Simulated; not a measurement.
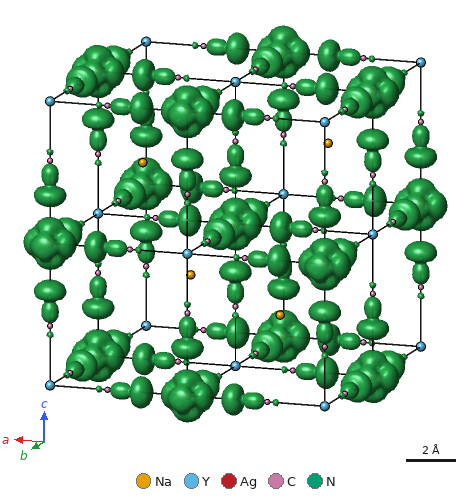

Figure 1: NaYAgC6N6. Isosurface of the magnetisation density (up minus down) at +0.02 e/Å³ (green), seen at an oblique angle. Sticks mark near contacts.

Space group F-43m; a structure generated by program, which may or may not match a known phase; spin-polarised.

Method: DFT PBE, scalar-relativistic, plane waves, PAW.

The density is the valence pseudo-density of a PAW calculation; it isn't the true density close to the nuclei.

NaYAgC6N6, 60 atoms, a = 11.91 Å, b = 11.91 Å, c = 11.91 Å, α = 90.00°, β = 90.00°, γ = 90.00°.

Q: Which atoms carry the moments, and with what signs?

A: The largest spin moments sit on Ag: +0.5 μB (×4) in one cell of 60 atoms: parallel main moments, as they must be, since the calculation's own cell holds one magnetic site. The cell of the calculation (15 atoms) carries 1.0 μB of net spin moment.

Timing: the run behind this (15 atoms in its input, 2 SCF iterations) took 14 min on one thread of Intel Xeon at 2.5 GHz (Skylake/Cascade Lake), with a peak memory of 2.1 GiB. The host was shared, so the time is rough. The program was a development build.
